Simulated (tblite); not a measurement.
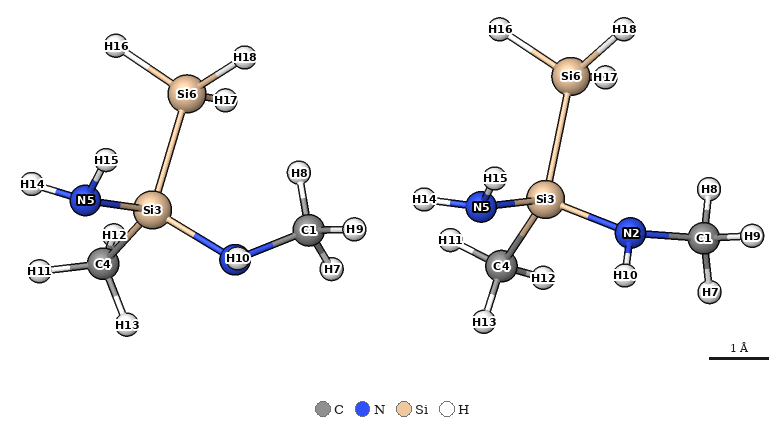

Two geometries of C2H12N2Si2, drawn at one scale. One is the start of a relaxation, the other its converged end. The picture is a ball-and-stick view, seen face on.

Computed with tblite 0.8.0, GFN2-xTB geometry optimisation, gas phase. 

> Which one is relaxed?

The right one is the relaxed one. The largest move after the best rigid fit is that of H12, 1.01 Å. By element the largest moves are H 1.01 Å, N 0.49 Å, Si 0.33 Å, C 0.15 Å. Among the contacts that change: Si3–Si6 2.228 → 2.317 Å, Si3–N5 1.804 → 1.737 Å, N2–H10 1.068 → 1.010 Å, N5–H15 1.054 → 1.007 Å. Among the angles between lasting bonds that change: C1–N2–Si3 114.1° → 123.6°, Si3–N5–H14 108.6° → 117.3°, H16–Si6–H17 112.0° → 105.3°. Among other motions, groups turn about Si3–C4 by about 55°. Over 142 geometry steps the energy falls by 0.834 eV. The run took 1.7 s on 1 thread of Arm Neoverse N1 (shared host).
